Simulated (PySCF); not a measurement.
# C3H4FGa: NMR shifts at several levels of theory

How much do the NMR shifts of C3H4FGa (`CC#[C][GaH][F]`) depend on the level of theory, and what does each level cost?

Computed with PySCF 2.14.0, with density-fitted response routines of our own, on a single molecule in the gas phase. Atoms count from 0, in the outputs and in this text.

1 further run of the same task is left out (for a known fault of the program).

### 1 Starting geometry

9 atoms, charge 0, multiplicity 1; geometry from: GFN2-xTB. The atoms were then displaced at random by about 0.01 Å, so the start is not that level's minimum.

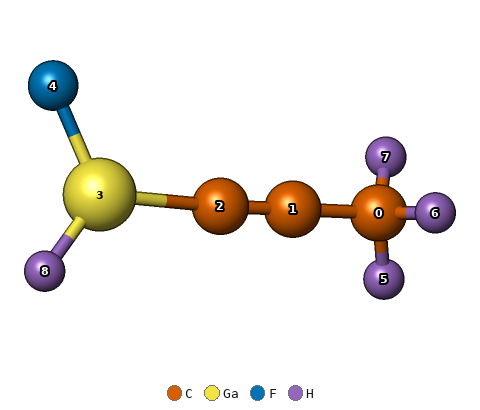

As it starts; carbon orange, gallium yellow, fluorine blue, hydrogen purple, atoms numbered; sticks join atoms by distance.

### 2 Relaxing the molecule at PBE0-D3(BJ)/def2-SVP

Job settings and geometry (Å):

```
{"job": {"xc": "PBE0", "basis": "def2-SVP", "d3": "d3bj", "grid": 1, "shake": 0.01, "kind": "geom"}, "charge": 0, "multiplicity": 1}
C     -2.008460    -0.296170    -0.214690
C     -0.614330    -0.049340    -0.080030
C      0.558740     0.159840     0.027700
Ga     2.527470     0.412810     0.236460
F      3.437850    -0.955830     0.760500
H     -2.416500     0.300930    -1.069100
H     -2.536700     0.045340     0.686060
H     -2.203860    -1.325090    -0.388000
H      3.313600     1.690360     0.007390
```

Command:

```console
> OMP_NUM_THREADS=1 python probes_run.py task.json out
```

The driver reads the jobs from task.json and runs them one after another.

Output:

```text
step   0  E = -2140.49940354  max force = 0.084742
step   1  E = -2140.50524450  max force = 0.015695
step   2  E = -2140.50625677  max force = 0.004611
step   3  E = -2140.50672537  max force = 0.001497
step   4  E = -2140.50681156  max force = 0.001618
step   5  E = -2140.50692645  max force = 0.001701
step   6  E = -2140.50698716  max force = 0.001425
step   7  E = -2140.50700407  max force = 0.000476
step   8  E = -2140.50700689  max force = 0.000142
optimisation converged
```

Wall time 67 s (1 thread of Arm Neoverse N1, shared host); peak memory 0.43 GiB.

Step by step:

```tsv
step	energy from step 0 (eV)	largest force component (eV/Å)
0	0.0000	4.3576
1	-0.1589	0.8071
2	-0.1865	0.2371
3	-0.1992	0.0770
4	-0.2016	0.0832
5	-0.2047	0.0875
6	-0.2064	0.0733
7	-0.2068	0.0245
8	-0.2069	0.0073
```

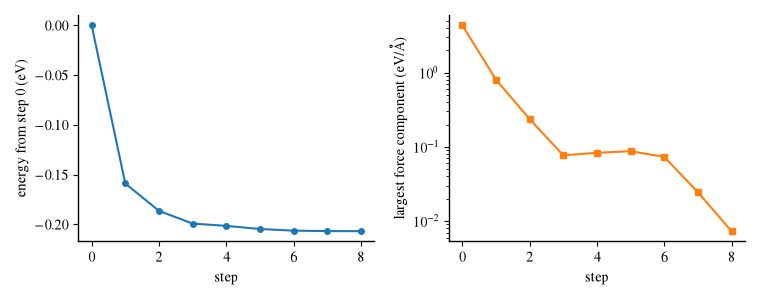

Energy and force, step by step.

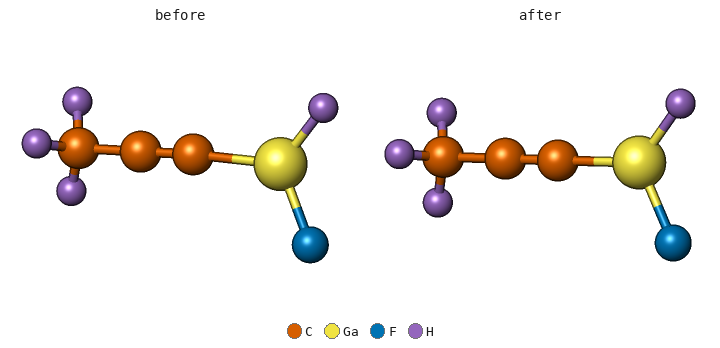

The geometry before (left) and after (right).

Distances of close pairs at the start and the end, largest changes first:

```tsv
bond	before (Å)	after (Å)	change (Å)
C2–Ga3	1.996	1.891	-0.105
C0–H7	1.062	1.101	+0.039
Ga3–H8	1.517	1.551	+0.033
Ga3–F4	1.725	1.756	+0.031
C0–C1	1.422	1.450	+0.028
C1–C2	1.196	1.222	+0.025
C0–H5	1.119	1.101	-0.018
C0–H6	1.099	1.101	+0.003
```

The final coordinates are the input of the step that follows.

```tsv
at the end point	value
point group (found at 0.08 Å tolerance)	C1
rotational constants (GHz, main isotopes)	12.778, 1.261, 1.156
dipole moment (D)	3.34
```

### 3 Shielding tensors: PBE0/pcSseg-2

Job settings and geometry (Å):

```
{"job": {"kind": "nmr", "xc": "PBE0", "basis": "pcSseg-2", "pop": false}, "charge": 0, "multiplicity": 1}
C     -1.984007    -0.382912    -0.255156
C     -0.576180    -0.080643    -0.081621
C      0.611626     0.165548     0.064383
Ga     2.448860     0.560862     0.277658
F      3.448816    -0.785006     0.800707
H     -2.402500     0.160612    -1.116420
H     -2.557626    -0.091935     0.638773
H     -2.138695    -1.460378    -0.420553
H      3.206483     1.895998     0.059566
```

Method: GIAO PBE0/pcSseg-2 NMR shielding, non-relativistic, gas phase.

Output:

```text
coarse grid: 38144 points
cycle   1  E = -2140.8711436624  dE = -1.692e-01  |g| = 1.330e+00  |ddm| = 2.673e+00
cycle   2  E = -2140.5026040377  dE =  3.685e-01  |g| = 2.170e+00  |ddm| = 1.953e+00
cycle   3  E = -2141.0270535418  dE = -5.244e-01  |g| = 2.907e-01  |ddm| = 1.301e+00
cycle   4  E = -2141.0392567721  dE = -1.220e-02  |g| = 1.173e-01  |ddm| = 2.275e-01
cycle   5  E = -2141.0407673111  dE = -1.511e-03  |g| = 2.161e-02  |ddm| = 8.135e-02
cycle   6  E = -2141.0408361103  dE = -6.880e-05  |g| = 1.290e-02  |ddm| = 2.369e-02
cycle   7  E = -2141.0408731853  dE = -3.707e-05  |g| = 3.868e-03  |ddm| = 1.228e-02
cycle   8  E = -2141.0408766309  dE = -3.446e-06  |g| = 4.292e-04  |ddm| = 4.807e-03
final grid: 80008 points
cycle   9  E = -2141.0409192812  dE = -1.086e-07  |g| = 5.688e-04  |ddm| = 3.381e-03
cycle  10  E = -2141.0409192103  dE =  7.095e-08  |g| = 8.614e-04  |ddm| = 1.468e-03
cycle  11  E = -2141.0409193519  dE = -1.417e-07  |g| = 1.006e-04  |ddm| = 7.342e-04
cycle  12  E = -2141.0409193540  dE = -2.050e-09  |g| = 2.268e-05  |ddm| = 1.202e-04
cycle  13  E = -2141.0409193540  dE = -7.549e-11  |g| = 1.429e-05  |ddm| = 2.426e-05
converged SCF energy = -2141.0409193540

GIAO shielding tensors (ppm)
atom      isotropic    diamagn.    paramagn.     s11        s22        s33       span
  0 C      178.810     242.753     -63.943    169.386    169.774    197.271     27.885
  1 C       67.648     260.608    -192.960    -38.203    -29.207    270.354    308.557
  2 C       93.400     262.395    -168.995      5.748      6.127    268.325    262.577
  3 Ga    1442.480    2640.713   -1198.233   1284.739   1323.420   1719.282    434.543
  4 F      306.836     470.685    -163.849    142.661    340.440    437.407    294.746
  5 H       29.308      27.847       1.460     24.481     27.536     35.905     11.424
  6 H       29.301      27.874       1.427     24.570     27.482     35.850     11.279
  7 H       29.282      27.967       1.315     24.370     27.566     35.911     11.541
  8 H       26.002      27.655      -1.653     19.842     20.411     37.753     17.912
```

Run time: 55 s. Hardware: 1 thread of Arm Neoverse N1, shared host; peak memory 1 GiB.

Shifts follow as δ = σ(reference) − σ, with reference shieldings (ppm) from runs at the same level and on the same kind of geometry: ¹H TMS 31.25, ¹³C TMS 184.1, ¹⁹F CFCl3 175.8, ⁷¹Ga GaH4- 1718. The references are single molecules in the gas phase, so shifts against H2O, NH3, PH3, H3PO4 or CFCl3 are not on the usual liquid scales and can be off by tens of ppm. Shifts against hydride references such as AlH4− lie on their own scale. Atoms listed in one row are averaged.

```tsv
atoms	environment	σ (ppm)	δ (ppm)
C1	alkyne carbon	67.6	116.5
C2	alkyne carbon	93.4	90.7
C0	propargylic methyl carbon	178.8	5.3
H8	hydrogen on a Ga bonded to C, F	26.00	5.24
H5, H6, H7	hydrogen on a propargylic methyl carbon	29.30	1.95
Ga3	Ga bonded to C, F, H	1442	275
F4	fluorine bonded to Ga	306.8	-131.0
```

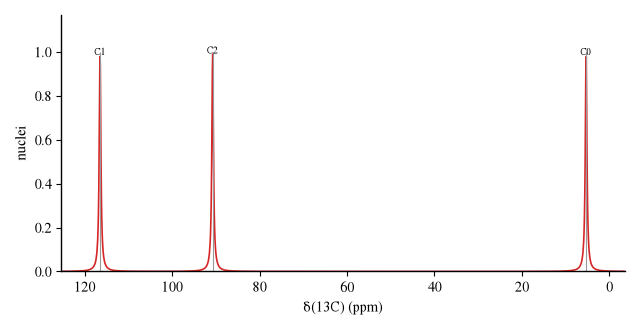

¹³C lines at the computed shifts, without couplings. Lines are broadened to a width of 0.44 ppm (Lorentzian).

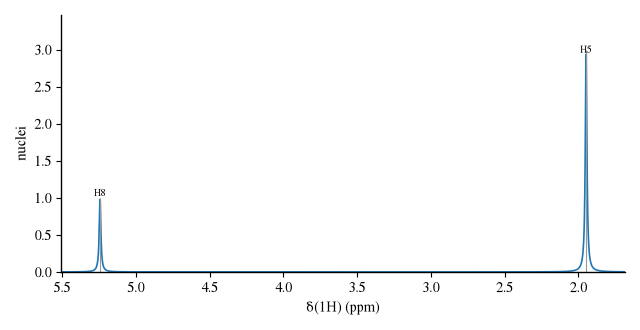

¹H lines at the computed shifts, without couplings. Lines are broadened to a width of 0.01 ppm (Lorentzian).

### 4 Shielding tensors: mPW1PW91/pcSseg-2

Same as in step 3 but for these lines:

```diff
@@ -1,2 +1,2 @@
-{"job": {"kind": "nmr", "xc": "PBE0", "basis": "pcSseg-2", "pop": false}, "charge": 0, "multiplicity": 1}
+{"job": {"kind": "nmr", "xc": "mPW1PW91", "basis": "pcSseg-2", "pop": false}, "charge": 0, "multiplicity": 1}
 C     -1.984007    -0.382912    -0.255156
```

With the program's defaults for keys left out, this is: GIAO mPW1PW91/pcSseg-2 NMR shielding, non-relativistic, gas phase.

Output:

```text
coarse grid: 38144 points
cycle   1  E = -2141.4685898835  dE = -1.657e-01  |g| = 1.324e+00  |ddm| = 2.667e+00
cycle   2  E = -2141.0918004262  dE =  3.768e-01  |g| = 2.177e+00  |ddm| = 2.018e+00
cycle   3  E = -2141.6260416079  dE = -5.342e-01  |g| = 2.898e-01  |ddm| = 1.347e+00
cycle   4  E = -2141.6382299192  dE = -1.219e-02  |g| = 1.180e-01  |ddm| = 2.323e-01
cycle   5  E = -2141.6397450435  dE = -1.515e-03  |g| = 2.254e-02  |ddm| = 8.777e-02
cycle   6  E = -2141.6398212455  dE = -7.620e-05  |g| = 1.324e-02  |ddm| = 2.441e-02
cycle   7  E = -2141.6398600865  dE = -3.884e-05  |g| = 4.033e-03  |ddm| = 1.304e-02
cycle   8  E = -2141.6398638037  dE = -3.717e-06  |g| = 4.475e-04  |ddm| = 5.062e-03
final grid: 80008 points
cycle   9  E = -2141.6398935202  dE = -1.134e-07  |g| = 5.898e-04  |ddm| = 4.551e-03
cycle  10  E = -2141.6398934449  dE =  7.529e-08  |g| = 8.927e-04  |ddm| = 1.556e-03
cycle  11  E = -2141.6398935964  dE = -1.515e-07  |g| = 1.014e-04  |ddm| = 7.704e-04
cycle  12  E = -2141.6398935985  dE = -2.096e-09  |g| = 2.261e-05  |ddm| = 1.263e-04
cycle  13  E = -2141.6398935986  dE = -6.639e-11  |g| = 1.431e-05  |ddm| = 2.374e-05
converged SCF energy = -2141.6398935986

GIAO shielding tensors (ppm)
atom      isotropic    diamagn.    paramagn.     s11        s22        s33       span
  0 C      177.942     243.187     -65.245    168.571    168.950    196.304     27.734
  1 C       67.220     260.094    -192.874    -38.932    -29.923    270.515    309.448
  2 C       92.916     261.425    -168.510      5.076      5.377    268.294    263.219
  3 Ga    1440.539    2641.318   -1200.779   1282.577   1321.214   1717.825    435.248
  4 F      307.718     470.737    -163.019    144.176    342.506    436.471    292.295
  5 H       29.354      27.845       1.509     24.552     27.592     35.918     11.366
  6 H       29.347      27.872       1.475     24.641     27.538     35.862     11.222
  7 H       29.328      27.963       1.365     24.440     27.622     35.922     11.483
  8 H       26.059      27.747      -1.689     19.907     20.471     37.798     17.892
```

It took 55 s on 1 thread of Arm Neoverse N1, shared host; peak memory 1 GiB.

Key values: δ C1 116.3, C2 90.6, C0 5.6, Ga3 270, H8 5.23, H5 1.95 ppm (means over like atoms).

### 5 Nuclear shieldings: WP04/pcSseg-2

Same as in step 4 but for these lines:

```diff
@@ -1,2 +1,2 @@
-{"job": {"kind": "nmr", "xc": "mPW1PW91", "basis": "pcSseg-2", "pop": false}, "charge": 0, "multiplicity": 1}
+{"job": {"kind": "nmr", "xc": "WP04", "basis": "pcSseg-2", "pop": false}, "charge": 0, "multiplicity": 1}
 C     -1.984007    -0.382912    -0.255156
```

Level: GIAO WP04/pcSseg-2 NMR shielding, non-relativistic, gas phase.

Output:

```text
coarse grid: 38144 points
cycle   1  E = -2156.5561908804  dE = -1.433e-01  |g| = 1.181e+00  |ddm| = 2.903e+00
cycle   2  E = -2155.4538518147  dE =  1.102e+00  |g| = 2.745e+00  |ddm| = 2.967e+00
cycle   3  E = -2156.7549667970  dE = -1.301e+00  |g| = 3.666e-01  |ddm| = 2.410e+00
cycle   4  E = -2156.7795081058  dE = -2.454e-02  |g| = 1.922e-01  |ddm| = 5.815e-01
cycle   5  E = -2156.7864488457  dE = -6.941e-03  |g| = 9.372e-02  |ddm| = 2.660e-01
cycle   6  E = -2156.7882281322  dE = -1.779e-03  |g| = 3.404e-02  |ddm| = 8.137e-02
cycle   7  E = -2156.7884785024  dE = -2.504e-04  |g| = 1.193e-02  |ddm| = 2.691e-02
cycle   8  E = -2156.7884968028  dE = -1.830e-05  |g| = 1.763e-03  |ddm| = 6.404e-03
cycle   9  E = -2156.7884974671  dE = -6.643e-07  |g| = 6.371e-04  |ddm| = 2.250e-03
final grid: 80008 points
cycle  10  E = -2156.7885244956  dE = -1.653e-07  |g| = 9.852e-04  |ddm| = 4.201e-03
cycle  11  E = -2156.7885242352  dE =  2.604e-07  |g| = 1.632e-03  |ddm| = 1.643e-03
cycle  12  E = -2156.7885245943  dE = -3.590e-07  |g| = 4.111e-04  |ddm| = 1.139e-03
cycle  13  E = -2156.7885246356  dE = -4.132e-08  |g| = 4.485e-05  |ddm| = 3.269e-04
cycle  14  E = -2156.7885246360  dE = -4.470e-10  |g| = 1.537e-05  |ddm| = 3.905e-05
converged SCF energy = -2156.7885246360

GIAO shielding tensors (ppm)
atom      isotropic    diamagn.    paramagn.     s11        s22        s33       span
  0 C      164.449     238.561     -74.112    155.093    155.375    182.879     27.786
  1 C       63.397     265.194    -201.796    -45.777    -36.644    272.612    318.389
  2 C       86.556     267.788    -181.232     -3.883     -3.324    266.876    270.759
  3 Ga    1487.105    2645.489   -1158.384   1327.167   1370.235   1763.912    436.745
  4 F      318.450     474.293    -155.843    169.907    367.883    417.558    247.651
  5 H       29.676      27.746       1.930     25.203     28.002     35.823     10.620
  6 H       29.670      27.767       1.903     25.283     27.957     35.772     10.489
  7 H       29.643      27.854       1.788     25.092     28.033     35.804     10.711
  8 H       26.966      28.120      -1.153     20.878     21.520     38.502     17.624
```

It took 55 s on 1 thread of Arm Neoverse N1, shared host; peak memory 1.1 GiB.

In short: δ C1 108.7, C2 85.5, C0 7.7, Ga3 179, H8 4.64, H5 1.95 ppm (means over like atoms).

### 6 Nuclear shieldings: B97-2/pcSseg-2

Same as in step 5 but for these lines:

```diff
@@ -1,2 +1,2 @@
-{"job": {"kind": "nmr", "xc": "WP04", "basis": "pcSseg-2", "pop": false}, "charge": 0, "multiplicity": 1}
+{"job": {"kind": "nmr", "xc": "B97-2", "basis": "pcSseg-2", "pop": false}, "charge": 0, "multiplicity": 1}
 C     -1.984007    -0.382912    -0.255156
```

Method: GIAO B97-2/pcSseg-2 NMR shielding, non-relativistic, gas phase.

Output:

```text
coarse grid: 38144 points
cycle   1  E = -2141.7980649650  dE = -1.813e-01  |g| = 1.217e+00  |ddm| = 2.658e+00
cycle   2  E = -2141.3799533225  dE =  4.181e-01  |g| = 2.120e+00  |ddm| = 2.110e+00
cycle   3  E = -2141.9436285968  dE = -5.637e-01  |g| = 2.971e-01  |ddm| = 1.453e+00
cycle   4  E = -2141.9569506844  dE = -1.332e-02  |g| = 1.271e-01  |ddm| = 2.641e-01
cycle   5  E = -2141.9587700760  dE = -1.819e-03  |g| = 2.763e-02  |ddm| = 1.017e-01
cycle   6  E = -2141.9588842376  dE = -1.142e-04  |g| = 1.607e-02  |ddm| = 2.911e-02
cycle   7  E = -2141.9589417214  dE = -5.748e-05  |g| = 4.812e-03  |ddm| = 1.508e-02
cycle   8  E = -2141.9589468548  dE = -5.133e-06  |g| = 6.175e-04  |ddm| = 5.826e-03
final grid: 80008 points
cycle   9  E = -2141.9589722360  dE = -8.191e-08  |g| = 9.424e-04  |ddm| = 3.958e-03
cycle  10  E = -2141.9589719882  dE =  2.478e-07  |g| = 1.527e-03  |ddm| = 2.388e-03
cycle  11  E = -2141.9589724257  dE = -4.375e-07  |g| = 1.765e-04  |ddm| = 1.244e-03
cycle  12  E = -2141.9589724327  dE = -6.979e-09  |g| = 4.621e-05  |ddm| = 1.989e-04
cycle  13  E = -2141.9589724331  dE = -4.616e-10  |g| = 1.745e-05  |ddm| = 4.916e-05
converged SCF energy = -2141.9589724331

GIAO shielding tensors (ppm)
atom      isotropic    diamagn.    paramagn.     s11        s22        s33       span
  0 C      177.518     243.549     -66.031    168.221    168.555    195.777     27.556
  1 C       70.308     260.916    -190.608    -34.369    -25.435    270.729    305.098
  2 C       95.612     262.259    -166.647      9.385      9.507    267.945    258.559
  3 Ga    1454.017    2641.992   -1187.976   1295.293   1338.434   1728.323    433.030
  4 F      308.821     471.151    -162.330    148.270    345.224    432.967    284.697
  5 H       29.402      27.901       1.501     24.633     27.661     35.912     11.279
  6 H       29.395      27.933       1.462     24.722     27.609     35.855     11.133
  7 H       29.376      28.029       1.348     24.523     27.691     35.915     11.392
  8 H       26.184      27.862      -1.679     20.046     20.627     37.879     17.833
```

It took 55 s on 1 thread of Arm Neoverse N1, shared host; peak memory 1.1 GiB.

Key values: δ C1 113.2, C2 87.8, C0 5.9, Ga3 259, H8 5.18, H5 1.97 ppm (means over like atoms).

### 7 Shielding tensors: BHandHLYP/pcSseg-2

Same as in step 6 but for these lines:

```diff
@@ -1,2 +1,2 @@
-{"job": {"kind": "nmr", "xc": "B97-2", "basis": "pcSseg-2", "pop": false}, "charge": 0, "multiplicity": 1}
+{"job": {"kind": "nmr", "xc": "BHandHLYP", "basis": "pcSseg-2", "pop": false}, "charge": 0, "multiplicity": 1}
 C     -1.984007    -0.382912    -0.255156
```

Level: GIAO BHandHLYP/pcSseg-2 NMR shielding, non-relativistic, gas phase.

Output:

```text
coarse grid: 38144 points
cycle   1  E = -2141.2628394042  dE = -1.664e-01  |g| = 1.117e+00  |ddm| = 2.611e+00
cycle   2  E = -2141.1767248469  dE =  8.611e-02  |g| = 1.442e+00  |ddm| = 1.486e+00
cycle   3  E = -2141.3942839820  dE = -2.176e-01  |g| = 1.038e-01  |ddm| = 7.085e-01
cycle   4  E = -2141.3956616170  dE = -1.378e-03  |g| = 6.204e-02  |ddm| = 1.104e-01
cycle   5  E = -2141.3961965077  dE = -5.349e-04  |g| = 8.914e-03  |ddm| = 6.702e-02
cycle   6  E = -2141.3962073883  dE = -1.088e-05  |g| = 3.683e-03  |ddm| = 1.713e-02
cycle   7  E = -2141.3962107183  dE = -3.330e-06  |g| = 1.792e-03  |ddm| = 5.926e-03
final grid: 80008 points
cycle   8  E = -2141.3962258013  dE =  1.130e-06  |g| = 2.896e-03  |ddm| = 4.606e-03
cycle   9  E = -2141.3962220694  dE =  3.732e-06  |g| = 4.877e-03  |ddm| = 6.920e-03
cycle  10  E = -2141.3962278568  dE = -5.787e-06  |g| = 9.712e-05  |ddm| = 4.352e-03
cycle  11  E = -2141.3962278605  dE = -3.703e-09  |g| = 5.054e-05  |ddm| = 9.594e-05
cycle  12  E = -2141.3962278626  dE = -2.071e-09  |g| = 2.181e-05  |ddm| = 8.364e-05
cycle  13  E = -2141.3962278629  dE = -2.565e-10  |g| = 4.645e-06  |ddm| = 3.054e-05
converged SCF energy = -2141.3962278629

GIAO shielding tensors (ppm)
atom      isotropic    diamagn.    paramagn.     s11        s22        s33       span
  0 C      179.550     239.319     -59.769    171.176    171.568    195.906     24.731
  1 C       65.937     258.468    -192.531    -42.974    -32.692    273.476    316.450
  2 C       94.053     260.886    -166.833      5.479      7.087    269.593    264.114
  3 Ga    1501.920    2639.993   -1138.073   1340.597   1370.349   1794.813    454.215
  4 F      336.460     471.387    -134.927    195.029    364.383    449.967    254.938
  5 H       29.494      28.047       1.447     24.639     27.724     36.119     11.480
  6 H       29.489      28.052       1.437     24.727     27.670     36.071     11.344
  7 H       29.470      28.131       1.339     24.527     27.752     36.131     11.604
  8 H       26.452      27.827      -1.375     20.219     20.944     38.192     17.972
```

Wall time 55 s (1 thread of Arm Neoverse N1, shared host); peak memory 1 GiB.

This run: δ C1 118.3, C2 90.2, C0 4.7, Ga3 244, H8 5.00, H5 1.96 ppm (means over like atoms).

### 8 Shielding tensors: CAM-B3LYP/pcSseg-2

Same as in step 7 but for these lines:

```diff
@@ -1,2 +1,2 @@
-{"job": {"kind": "nmr", "xc": "BHandHLYP", "basis": "pcSseg-2", "pop": false}, "charge": 0, "multiplicity": 1}
+{"job": {"kind": "nmr", "xc": "CAM-B3LYP", "basis": "pcSseg-2", "pop": false}, "charge": 0, "multiplicity": 1}
 C     -1.984007    -0.382912    -0.255156
```

Level: GIAO CAM-B3LYP/pcSseg-2 NMR shielding, non-relativistic, gas phase.

Output:

```text
coarse grid: 38144 points
cycle   1  E = -2141.4123590020  dE = -1.520e-01  |g| = 1.325e+00  |ddm| = 2.531e+00
cycle   2  E = -2141.2190708426  dE =  1.933e-01  |g| = 1.909e+00  |ddm| = 1.613e+00
cycle   3  E = -2141.5729740812  dE = -3.539e-01  |g| = 1.605e-01  |ddm| = 9.212e-01
cycle   4  E = -2141.5761947502  dE = -3.221e-03  |g| = 9.166e-02  |ddm| = 1.561e-01
cycle   5  E = -2141.5771974220  dE = -1.003e-03  |g| = 1.290e-02  |ddm| = 6.827e-02
cycle   6  E = -2141.5772277522  dE = -3.033e-05  |g| = 5.059e-03  |ddm| = 2.529e-02
cycle   7  E = -2141.5772327582  dE = -5.006e-06  |g| = 3.147e-03  |ddm| = 8.603e-03
final grid: 80008 points
cycle   8  E = -2141.5772578451  dE =  3.854e-06  |g| = 5.246e-03  |ddm| = 7.923e-03
cycle   9  E = -2141.5772450472  dE =  1.280e-05  |g| = 9.082e-03  |ddm| = 1.280e-02
cycle  10  E = -2141.5772641997  dE = -1.915e-05  |g| = 2.637e-04  |ddm| = 7.972e-03
cycle  11  E = -2141.5772642134  dE = -1.377e-08  |g| = 6.431e-05  |ddm| = 2.534e-04
cycle  12  E = -2141.5772642153  dE = -1.842e-09  |g| = 3.370e-05  |ddm| = 8.126e-05
cycle  13  E = -2141.5772642161  dE = -8.604e-10  |g| = 7.728e-06  |ddm| = 6.369e-05
converged SCF energy = -2141.5772642161

GIAO shielding tensors (ppm)
atom      isotropic    diamagn.    paramagn.     s11        s22        s33       span
  0 C      178.568     237.520     -58.953    169.809    170.150    195.745     25.936
  1 C       64.362     258.245    -193.884    -43.846    -34.392    271.323    315.169
  2 C       91.271     262.798    -171.527      2.037      2.328    269.448    267.411
  3 Ga    1413.923    2640.066   -1226.143   1266.703   1272.064   1703.001    436.298
  4 F      307.795     471.100    -163.305    144.745    337.168    441.470    296.725
  5 H       29.432      28.034       1.397     24.632     27.704     35.959     11.327
  6 H       29.425      28.026       1.399     24.721     27.650     35.905     11.183
  7 H       29.407      28.100       1.307     24.520     27.732     35.969     11.449
  8 H       26.061      27.427      -1.367     19.893     20.491     37.798     17.906
```

Run time: 79 s. Hardware: 1 thread of Arm Neoverse N1, shared host; peak memory 1.3 GiB.

Key values: δ C1 118.2, C2 91.3, C0 4.0, Ga3 292, H8 5.28, H5 1.92 ppm (means over like atoms).

[end of part 1 of 2]
